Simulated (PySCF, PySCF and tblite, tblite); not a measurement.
# C5H8Cl2F2: telling isomers apart by computed NMR, part 3 of 4

PySCF and tblite. Atoms count from 0. Earlier steps stand in the parts before.

### 11 Shieldings, isomer B, conformer 1: PBE0/pcSseg-1 in benzene

The job: settings as JSON, then the geometry in Å.

```
{"job": {"xc": "PBE0", "basis": "pcSseg-1", "solvent": "benzene", "kind": "nmr", "pop": false}, "charge": 0, "multiplicity": 1}
C      1.875934     0.079595     0.622601
C      1.094778    -0.446684    -0.561304
F      0.682748    -1.727644    -0.296982
Cl     2.208577    -0.579333    -1.978916
C     -0.099586     0.382880    -1.026004
C     -1.221231     0.634361    -0.013061
C     -1.765922    -0.586609     0.696556
F     -2.244380     1.217385    -0.722015
Cl    -0.725584     1.873774     1.195904
H      1.250903     0.075378     1.511735
H      2.739792    -0.557833     0.797092
H      2.211719     1.092695     0.426267
H     -0.561543    -0.139504    -1.869623
H      0.265012     1.345983    -1.386914
H     -1.026735    -1.006153     1.370378
H     -2.040776    -1.338612    -0.039790
H     -2.650705    -0.307650     1.264164
```

The program printed:

```text
coarse grid: 15816 points
cycle   1  E = -1314.4449454351  dE =  1.036e+00  |g| = 8.300e-01  |ddm| = 3.541e+00
cycle   2  E = -1314.3019774374  dE =  1.430e-01  |g| = 1.257e+00  |ddm| = 1.387e+00
cycle   3  E = -1314.5779511243  dE = -2.760e-01  |g| = 1.065e-01  |ddm| = 8.909e-01
cycle   4  E = -1314.5802444845  dE = -2.293e-03  |g| = 3.948e-02  |ddm| = 1.108e-01
cycle   5  E = -1314.5805725403  dE = -3.281e-04  |g| = 6.028e-03  |ddm| = 3.462e-02
cycle   6  E = -1314.5805798164  dE = -7.276e-06  |g| = 1.914e-03  |ddm| = 7.390e-03
final grid: 145720 points
cycle   7  E = -1314.6476381966  dE = -7.384e-05  |g| = 9.933e-03  |ddm| = 3.578e-02
cycle   8  E = -1314.6476245736  dE =  1.362e-05  |g| = 1.326e-02  |ddm| = 1.704e-02
cycle   9  E = -1314.6476573160  dE = -3.274e-05  |g| = 1.654e-03  |ddm| = 9.983e-03
cycle  10  E = -1314.6476577334  dE = -4.174e-07  |g| = 3.565e-04  |ddm| = 1.466e-03
cycle  11  E = -1314.6476577593  dE = -2.590e-08  |g| = 6.938e-05  |ddm| = 2.572e-04
cycle  12  E = -1314.6476577603  dE = -9.768e-10  |g| = 2.073e-05  |ddm| = 7.889e-05
converged SCF energy = -1314.6476577603

GIAO shielding tensors (ppm)
atom      isotropic    diamagn.    paramagn.     s11        s22        s33       span
  0 C      154.071     247.770     -93.699    139.175    147.698    175.340     36.165
  1 C       65.307     238.970    -173.663     43.624     57.942     94.353     50.730
  2 F      289.363     476.677    -187.314    227.889    302.032    338.168    110.278
  3 Cl     594.873    1145.968    -551.095    313.451    443.400   1027.768    714.317
  4 C      125.979     248.951    -122.973    107.167    118.250    152.518     45.351
  5 C       65.439     243.754    -178.316     44.106     57.099     95.111     51.005
  6 C      154.020     248.340     -94.320    137.590    144.296    180.174     42.584
  7 F      275.204     473.259    -198.055    197.229    294.172    334.211    136.983
  8 Cl     623.311    1147.692    -524.382    375.760    500.040    994.133    618.373
  9 H       29.271      29.602      -0.331     23.794     30.226     33.793      9.999
 10 H       29.369      27.888       1.480     25.286     28.030     34.789      9.503
 11 H       29.867      28.895       0.972     26.435     28.466     34.700      8.264
 12 H       28.488      30.020      -1.533     24.115     29.842     31.506      7.391
 13 H       28.695      29.967      -1.272     24.668     30.393     31.023      6.355
 14 H       29.821      29.847      -0.026     26.219     29.920     33.324      7.104
 15 H       29.833      29.519       0.314     25.481     28.243     35.774     10.294
 16 H       29.444      28.115       1.330     25.538     27.501     35.295      9.757
```

Run time: 35 s. Hardware: 1 thread of INTEL XEON PLATINUM 8581C at 2.10GHz, shared host; peak memory 1.1 GiB.

Key values: HOMO -8.83 eV, LUMO 0.25 eV; dipole 1.19 D.

### 12 Shieldings, isomer B, conformer 2: PBE0/pcSseg-1 in benzene

The job: settings as JSON, then the geometry in Å.

```
{"job": {"xc": "PBE0", "basis": "pcSseg-1", "solvent": "benzene", "kind": "nmr", "pop": false}, "charge": 0, "multiplicity": 1}
C      2.117132    -0.512899    -0.161725
C      1.338456     0.763776     0.064318
F      1.406989     1.546795    -1.053239
Cl     2.143882     1.723038     1.370408
C     -0.126058     0.604094     0.483249
C     -0.961319    -0.406008    -0.306253
C     -2.436818    -0.322817     0.042679
F     -0.520268    -1.674035    -0.016501
Cl    -0.763148    -0.188594    -2.079684
H      1.702251    -1.046859    -1.013468
H      3.156187    -0.272739    -0.374078
H      2.063300    -1.144787     0.719311
H     -0.600982     1.583333     0.404145
H     -0.145164     0.287663     1.528133
H     -2.978303    -1.102538    -0.487199
H     -2.836574     0.644877    -0.242771
H     -2.566561    -0.470270     1.112765
```

The program printed:

```text
coarse grid: 15816 points
cycle   1  E = -1314.4469753734  dE =  1.037e+00  |g| = 8.259e-01  |ddm| = 3.553e+00
cycle   2  E = -1314.3119003480  dE =  1.351e-01  |g| = 1.236e+00  |ddm| = 1.358e+00
cycle   3  E = -1314.5791303543  dE = -2.672e-01  |g| = 9.906e-02  |ddm| = 8.590e-01
cycle   4  E = -1314.5811261087  dE = -1.996e-03  |g| = 3.789e-02  |ddm| = 1.050e-01
cycle   5  E = -1314.5814357247  dE = -3.096e-04  |g| = 5.743e-03  |ddm| = 3.319e-02
cycle   6  E = -1314.5814428443  dE = -7.120e-06  |g| = 1.619e-03  |ddm| = 7.292e-03
final grid: 145720 points
cycle   7  E = -1314.6477269055  dE = -6.857e-05  |g| = 9.508e-03  |ddm| = 3.383e-02
cycle   8  E = -1314.6477143482  dE =  1.256e-05  |g| = 1.267e-02  |ddm| = 1.615e-02
cycle   9  E = -1314.6477449865  dE = -3.064e-05  |g| = 1.493e-03  |ddm| = 9.272e-03
cycle  10  E = -1314.6477453201  dE = -3.336e-07  |g| = 3.437e-04  |ddm| = 1.258e-03
cycle  11  E = -1314.6477453438  dE = -2.370e-08  |g| = 6.108e-05  |ddm| = 2.389e-04
cycle  12  E = -1314.6477453445  dE = -7.474e-10  |g| = 1.786e-05  |ddm| = 6.998e-05
converged SCF energy = -1314.6477453445

GIAO shielding tensors (ppm)
atom      isotropic    diamagn.    paramagn.     s11        s22        s33       span
  0 C      154.875     248.063     -93.188    138.803    147.307    178.516     39.713
  1 C       64.758     239.145    -174.387     43.791     58.555     91.927     48.136
  2 F      282.906     474.401    -191.495    224.634    301.377    322.708     98.075
  3 Cl     600.686    1146.134    -545.448    300.693    472.140   1029.224    728.531
  4 C      126.730     250.009    -123.278    107.437    119.082    153.672     46.236
  5 C       67.497     240.949    -173.452     46.533     60.252     95.706     49.173
  6 C      151.855     246.663     -94.808    132.685    137.107    185.774     53.089
  7 F      288.051     477.117    -189.066    206.384    289.540    368.229    161.845
  8 Cl     661.330    1147.910    -486.580    382.756    598.802   1002.433    619.677
  9 H       29.031      29.758      -0.727     23.596     30.303     33.195      9.599
 10 H       29.395      27.821       1.573     25.255     27.865     35.065      9.810
 11 H       29.874      29.385       0.488     26.666     28.118     34.837      8.172
 12 H       28.727      30.620      -1.893     24.328     30.750     31.103      6.775
 13 H       28.934      30.981      -2.047     23.872     31.228     31.701      7.829
 14 H       29.386      27.970       1.417     25.501     27.407     35.250      9.749
 15 H       29.962      28.565       1.396     26.406     27.897     35.582      9.175
 16 H       29.793      28.538       1.255     25.444     27.793     36.141     10.697
```

Run time: 34 s. Hardware: 1 thread of INTEL XEON PLATINUM 8581C at 2.10GHz, shared host; peak memory 1.1 GiB.

Key values: HOMO -8.70 eV, LUMO 0.34 eV; dipole 2.90 D.

### 13 Shieldings, isomer B, conformer 3: PBE0/pcSseg-1 in benzene

The job: settings as JSON, then the geometry in Å.

```
{"job": {"xc": "PBE0", "basis": "pcSseg-1", "solvent": "benzene", "kind": "nmr", "pop": false}, "charge": 0, "multiplicity": 1}
C     -2.412820     0.444625    -0.029239
C     -0.919316     0.509518     0.232739
F     -0.695323     0.296707     1.562624
Cl    -0.350990     2.189682    -0.102979
C     -0.134740    -0.487060    -0.621399
C      1.255471    -0.885129    -0.112629
C      2.168120     0.241777     0.319036
F      1.856787    -1.564885    -1.147246
Cl     1.093711    -2.079009     1.223555
H     -2.614772     0.609228    -1.083039
H     -2.786220    -0.533562     0.266727
H     -2.923520     1.204452     0.557382
H     -0.008060    -0.061301    -1.619313
H     -0.722667    -1.403340    -0.717699
H      1.777008     0.725872     1.208099
H      2.257211     0.967856    -0.486244
H      3.153123    -0.163402     0.539717
```

The program printed:

```text
coarse grid: 15816 points
cycle   1  E = -1314.4446522217  dE =  1.039e+00  |g| = 8.273e-01  |ddm| = 3.535e+00
cycle   2  E = -1314.3066093249  dE =  1.380e-01  |g| = 1.246e+00  |ddm| = 1.363e+00
cycle   3  E = -1314.5770453845  dE = -2.704e-01  |g| = 1.030e-01  |ddm| = 8.649e-01
cycle   4  E = -1314.5791873606  dE = -2.142e-03  |g| = 3.866e-02  |ddm| = 1.089e-01
cycle   5  E = -1314.5794951412  dE = -3.078e-04  |g| = 6.606e-03  |ddm| = 3.320e-02
cycle   6  E = -1314.5795038330  dE = -8.692e-06  |g| = 1.950e-03  |ddm| = 7.737e-03
final grid: 145720 points
cycle   7  E = -1314.6457852210  dE = -6.718e-05  |g| = 9.347e-03  |ddm| = 3.291e-02
cycle   8  E = -1314.6457734428  dE =  1.178e-05  |g| = 1.243e-02  |ddm| = 1.592e-02
cycle   9  E = -1314.6458019545  dE = -2.851e-05  |g| = 1.528e-03  |ddm| = 9.237e-03
cycle  10  E = -1314.6458023000  dE = -3.455e-07  |g| = 3.311e-04  |ddm| = 1.311e-03
cycle  11  E = -1314.6458023223  dE = -2.224e-08  |g| = 6.491e-05  |ddm| = 2.354e-04
cycle  12  E = -1314.6458023231  dE = -8.461e-10  |g| = 1.921e-05  |ddm| = 7.094e-05
converged SCF energy = -1314.6458023231

GIAO shielding tensors (ppm)
atom      isotropic    diamagn.    paramagn.     s11        s22        s33       span
  0 C      150.650     246.794     -96.144    126.310    140.949    184.692     58.382
  1 C       67.673     240.338    -172.665     46.954     61.102     94.962     48.008
  2 F      299.057     476.154    -177.096    230.280    289.606    377.286    147.005
  3 Cl     615.882    1147.982    -532.100    305.341    547.329    994.975    689.633
  4 C      126.162     250.031    -123.869    112.713    121.137    144.635     31.922
  5 C       64.831     242.546    -177.715     41.419     57.807     95.265     53.846
  6 C      153.334     248.162     -94.828    138.054    145.923    176.026     37.972
  7 F      278.691     473.305    -194.614    201.038    294.643    340.391    139.353
  8 Cl     609.745    1147.116    -537.371    360.520    452.933   1015.781    655.260
  9 H       29.766      28.458       1.308     26.563     27.517     35.217      8.655
 10 H       29.796      28.433       1.363     25.246     28.058     36.084     10.839
 11 H       29.383      28.012       1.371     25.251     27.735     35.164      9.913
 12 H       28.899      30.973      -2.075     25.533     29.683     31.480      5.946
 13 H       28.548      31.011      -2.462     24.443     30.383     30.819      6.376
 14 H       29.249      29.225       0.024     25.713     29.681     32.353      6.640
 15 H       29.382      29.440      -0.058     24.570     28.928     34.647     10.077
 16 H       29.289      27.837       1.452     25.377     27.576     34.912      9.535
```

Wall time 35 s (1 thread of INTEL XEON PLATINUM 8581C at 2.10GHz, shared host); peak memory 1.1 GiB.

This run: HOMO -8.78 eV, LUMO 0.40 eV; dipole 2.65 D.

### 14 Boltzmann average, isomer B: properties at PBE0/pcSseg-1 in benzene

The job: settings as JSON, then the geometry in Å.

```
{"job": {"study": "conf", "smiles": "C[C@](F)(Cl)C[C@](C)(F)Cl", "search": {"seed": 684, "n_embed": 90, "ff_keep": 18, "window": 2.5, "nmax": 6, "temps": [250, 298.15, 350], "t_ref": 298.15, "order": 0.002}, "level": {"nmr": {"xc": "PBE0", "basis": "pcSseg-1", "solvent": "benzene"}}, "kind": "conf"}, "charge": 0, "multiplicity": 1}
C      1.875934     0.079595     0.622601
C      1.094778    -0.446684    -0.561304
F      0.682748    -1.727644    -0.296982
Cl     2.208577    -0.579333    -1.978916
C     -0.099586     0.382880    -1.026004
C     -1.221231     0.634361    -0.013061
C     -1.765922    -0.586609     0.696556
F     -2.244380     1.217385    -0.722015
Cl    -0.725584     1.873774     1.195904
H      1.250903     0.075378     1.511735
H      2.739792    -0.557833     0.797092
H      2.211719     1.092695     0.426267
H     -0.561543    -0.139504    -1.869623
H      0.265012     1.345983    -1.386914
H     -1.026735    -1.006153     1.370378
H     -2.040776    -1.338612    -0.039790
H     -2.650705    -0.307650     1.264164
```

The program printed:

```text
conformer  sym    E(xTB)   E(DFT)   G(298.15 K)  weight  dipole/D
    1     C1      0.000    0.000    0.000   0.5232    1.193
    2     C1      0.408    0.193    0.131   0.4193    2.901
    3     C1      1.120    1.250    1.308   0.0576    2.646

mean shielding (ppm) by class
class atoms           250 K   298.15 K      350 K
  0 C  0,6          153.679    153.642    153.607
  1 C  1,5           65.722      65.74     65.755
  2 F  2,7           283.88    284.002    284.116
  3 Cl 3,8          618.347    618.495    618.572
  4 C  4            126.298    126.304    126.308
  5 H  9,10,11       29.584     29.582      29.58
  6 H  12            28.604     28.612     28.619
  7 H  13            28.788     28.787     28.784
```

The search (ETKDG and KDG, MMFF94s, GFN2-xTB) embedded 90 structures, kept 5 distinct ones after the force field and 5 after xTB; 3 were carried on (window 2.5 kcal/mol at the search's own energies). Energies: PBE0/pcSseg-1 in benzene with D3(BJ).

Conformer by conformer (298 K):

```csv
no.,group,mirror pair,ΔE xTB,ΔE DFT,ΔG,weight (%),μ (D),Cl3–C1–C4–C5 (°),C1–C4–C5–Cl8 (°),"A, B, C (GHz)"
1,C1,yes,0.00,0.00,0.00,52.3,1.19,179,75,"1.88, 0.69, 0.66"
2,C1,yes,0.41,0.19,0.13,41.9,2.90,-168,-48,"1.93, 0.73, 0.67"
3,C1,yes,1.12,1.25,1.31,5.8,2.65,81,78,"1.78, 0.79, 0.70"
```

Energies in kcal/mol. ΔG holds xTB vibrations and rotation, symmetry numbers and mirror pairs.

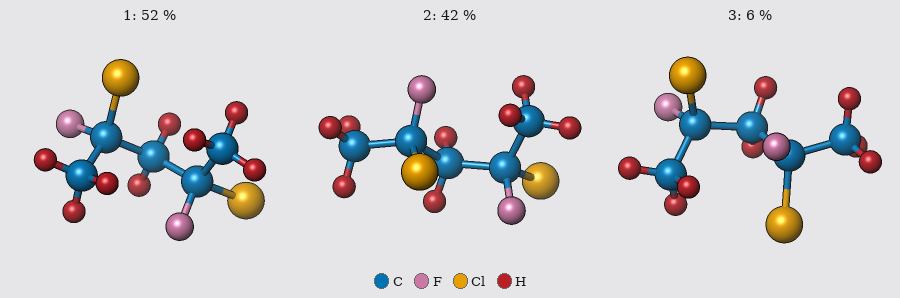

Conformers, most populated first.

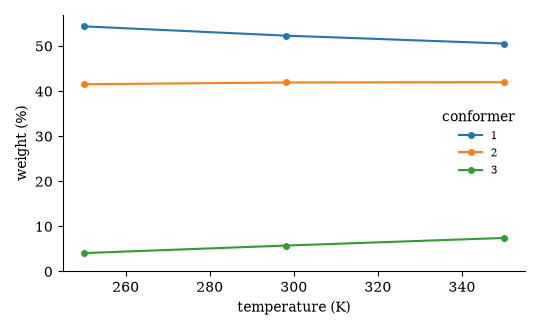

Weights against temperature.

How the weights hang on the way they are made:

```csv
scheme,1,2,3,mean μ (D)
DFT free energy,52,42,6,1.99
"DFT energy, symmetry counted",54,39,7,1.96
DFT energy alone,54,39,7,1.96
"xTB energy, symmetry counted",60,30,9,1.84
xTB free energy,59,33,8,1.87
lowest conformer only,100,0,0,1.19
equal weights,33,33,33,2.25
conformers found from three starts alone,0,100,0,2.90
```

Shifts against references run at the same level (¹³C TMS 187.3, ¹H TMS 31.70, ¹⁹F CFCl3 172.7 ppm of shielding), by class of atoms, at 298 K:

```csv
atoms,environment,no. 1,no. 2,no. 3,average
"C1, C5",fully substituted sp3 carbon bonded to Cl and F,122.0,121.2,121.1,121.6
C4,sp3 CH2,61.4,60.6,61.2,61.0
"C0, C6",methyl carbon,33.3,34.0,35.3,33.7
H12,hydrogen on an sp3 CH2,3.22,2.98,2.81,3.09
H13,hydrogen on an sp3 CH2,3.01,2.77,3.16,2.92
"H9, H10, H11 and 3 more",hydrogen on a methyl carbon,2.10,2.13,2.23,2.12
"F2, F7",fluorine on an sp3 carbon,-109.6,-112.8,-116.2,-111.3
"Cl3, Cl8",chlorine bonded to C,609 (σ),631 (σ),613 (σ),618 (σ)
```

Effective distances for nuclear Overhauser effects, ⟨r⁻⁶⟩^(−1/6) as a mean over all pairs of two classes, so longer than the nearest pair where a class holds remote atoms (Å): H12···H13 1.77; H9···H13 3.14; H9···H12 3.19.

### 15 Shieldings, isomer B, conformer 1: KT2/6-31G*

The job: settings as JSON, then the geometry in Å.

```
{"job": {"xc": "KT2", "basis": "6-31G*", "kind": "nmr", "pop": false}, "charge": 0, "multiplicity": 1}
C      1.871740     0.079755     0.616724
C      1.093959    -0.436836    -0.575074
F      0.633310    -1.684330    -0.260028
Cl     2.187775    -0.631174    -1.964111
C     -0.097489     0.400642    -1.028084
C     -1.208435     0.639044    -0.002390
C     -1.748288    -0.593708     0.690582
F     -2.237344     1.182772    -0.718111
Cl    -0.733765     1.868085     1.193132
H      1.241232     0.072265     1.504180
H      2.731579    -0.565204     0.787950
H      2.213995     1.094894     0.428964
H     -0.557029    -0.114666    -1.875999
H      0.261467     1.369572    -1.379654
H     -1.010009    -1.004633     1.374355
H     -2.009122    -1.346274    -0.052465
H     -2.640573    -0.318173     1.250121
```

The program printed:

```text
coarse grid: 15816 points
cycle   1  E = -1328.1617650239  dE =  9.895e-01  |g| = 9.875e-01  |ddm| = 3.860e+00
cycle   2  E = -1327.7588423361  dE =  4.029e-01  |g| = 1.822e+00  |ddm| = 2.377e+00
cycle   3  E = -1328.3362618783  dE = -5.774e-01  |g| = 2.338e-01  |ddm| = 1.703e+00
cycle   4  E = -1328.3493092512  dE = -1.305e-02  |g| = 4.959e-02  |ddm| = 2.939e-01
cycle   5  E = -1328.3498052245  dE = -4.960e-04  |g| = 1.672e-02  |ddm| = 6.430e-02
cycle   6  E = -1328.3498783030  dE = -7.308e-05  |g| = 4.687e-03  |ddm| = 2.843e-02
cycle   7  E = -1328.3498832797  dE = -4.977e-06  |g| = 1.586e-03  |ddm| = 7.022e-03
final grid: 145720 points
cycle   8  E = -1328.1906497394  dE = -7.939e-05  |g| = 2.662e-02  |ddm| = 6.742e-02
cycle   9  E = -1328.1902356564  dE =  4.141e-04  |g| = 5.103e-02  |ddm| = 8.056e-02
cycle  10  E = -1328.1908022894  dE = -5.666e-04  |g| = 3.328e-03  |ddm| = 5.437e-02
cycle  11  E = -1328.1908052225  dE = -2.933e-06  |g| = 4.224e-04  |ddm| = 4.747e-03
cycle  12  E = -1328.1908052633  dE = -4.074e-08  |g| = 1.608e-04  |ddm| = 7.083e-04
cycle  13  E = -1328.1908052680  dE = -4.723e-09  |g| = 3.349e-05  |ddm| = 1.986e-04
cycle  14  E = -1328.1908052682  dE = -2.481e-10  |g| = 9.577e-06  |ddm| = 4.327e-05
converged SCF energy = -1328.1908052682

GIAO shielding tensors (ppm)
atom      isotropic    diamagn.    paramagn.     s11        s22        s33       span
  0 C      162.699     251.677     -88.978    148.376    156.393    183.327     34.950
  1 C       83.726     240.848    -157.122     58.598     80.837    111.742     53.144
  2 F      288.986     475.205    -186.219    223.468    297.954    345.535    122.067
  3 Cl     646.282    1145.605    -499.323    412.412    507.249   1019.184    606.772
  4 C      135.665     250.080    -114.415    117.481    127.898    161.616     44.135
  5 C       83.419     243.492    -160.073     59.261     80.022    110.975     51.713
  6 C      162.495     252.215     -89.720    147.867    153.430    186.189     38.322
  7 F      274.438     470.932    -196.494    195.283    286.152    341.878    146.595
  8 Cl     659.127    1147.548    -488.422    443.602    548.064    985.715    542.113
  9 H       29.926      30.753      -0.828     24.730     31.239     33.808      9.078
 10 H       30.228      29.394       0.834     26.449     29.400     34.835      8.385
 11 H       30.514      29.931       0.583     27.375     29.302     34.865      7.490
 12 H       29.269      30.729      -1.460     25.337     30.426     32.043      6.706
 13 H       29.364      30.494      -1.129     26.046     30.677     31.371      5.324
 14 H       30.481      31.083      -0.602     27.169     30.775     33.499      6.330
 15 H       30.594      30.772      -0.178     26.579     29.425     35.777      9.197
 16 H       30.347      29.688       0.660     26.943     28.803     35.297      8.354
```

Run time: 33 s. Hardware: 1 thread of INTEL XEON PLATINUM 8581C at 2.10GHz, shared host; peak memory 0.79 GiB.

This run: HOMO -7.26 eV, LUMO -0.53 eV; dipole 0.85 D.

### 16 Single-point energy, isomer B, conformer 1: OLYP/pcseg-1

The job, as its differences from that of step 15:

```diff
@@ -1,2 +1,2 @@
-{"job": {"xc": "KT2", "basis": "6-31G*", "kind": "nmr", "pop": false}, "charge": 0, "multiplicity": 1}
+{"job": {"xc": "OLYP", "basis": "pcseg-1", "kind": "sp"}, "charge": 0, "multiplicity": 1}
 C      1.871740     0.079755     0.616724
```

The program printed:

```text
coarse grid: 15816 points
cycle   1  E = -1315.0172980071  dE =  8.869e-01  |g| = 8.139e-01  |ddm| = 4.142e+00
cycle   2  E = -1314.7547237050  dE =  2.626e-01  |g| = 1.450e+00  |ddm| = 1.907e+00
cycle   3  E = -1315.1461821900  dE = -3.915e-01  |g| = 1.950e-01  |ddm| = 1.262e+00
cycle   4  E = -1315.1550670786  dE = -8.885e-03  |g| = 4.160e-02  |ddm| = 2.413e-01
cycle   5  E = -1315.1554223350  dE = -3.553e-04  |g| = 1.181e-02  |ddm| = 5.440e-02
cycle   6  E = -1315.1554580309  dE = -3.570e-05  |g| = 3.817e-03  |ddm| = 2.217e-02
cycle   7  E = -1315.1554611650  dE = -3.134e-06  |g| = 1.481e-03  |ddm| = 5.941e-03
final grid: 145720 points
cycle   8  E = -1315.2152951428  dE = -9.250e-05  |g| = 1.685e-02  |ddm| = 7.349e-02
cycle   9  E = -1315.2152595000  dE =  3.564e-05  |g| = 2.220e-02  |ddm| = 4.542e-02
cycle  10  E = -1315.2153581426  dE = -9.864e-05  |g| = 3.720e-03  |ddm| = 2.366e-02
cycle  11  E = -1315.2153609870  dE = -2.844e-06  |g| = 5.575e-04  |ddm| = 4.179e-03
cycle  12  E = -1315.2153610498  dE = -6.287e-08  |g| = 1.754e-04  |ddm| = 7.989e-04
cycle  13  E = -1315.2153610580  dE = -8.183e-09  |g| = 4.461e-05  |ddm| = 2.900e-04
cycle  14  E = -1315.2153610585  dE = -4.329e-10  |g| = 1.938e-05  |ddm| = 7.554e-05
converged SCF energy = -1315.2153610585
```

It took 25 s on 1 thread of INTEL XEON PLATINUM 8581C at 2.10GHz, shared host; peak memory 0.63 GiB.

Key values: HOMO -7.28 eV, LUMO -0.55 eV; dipole 0.94 D.

[end of part 3 of 4]

Hardware for the timed runs behind this: one thread of Intel Xeon Platinum 8581C. The machines were shared with other jobs.
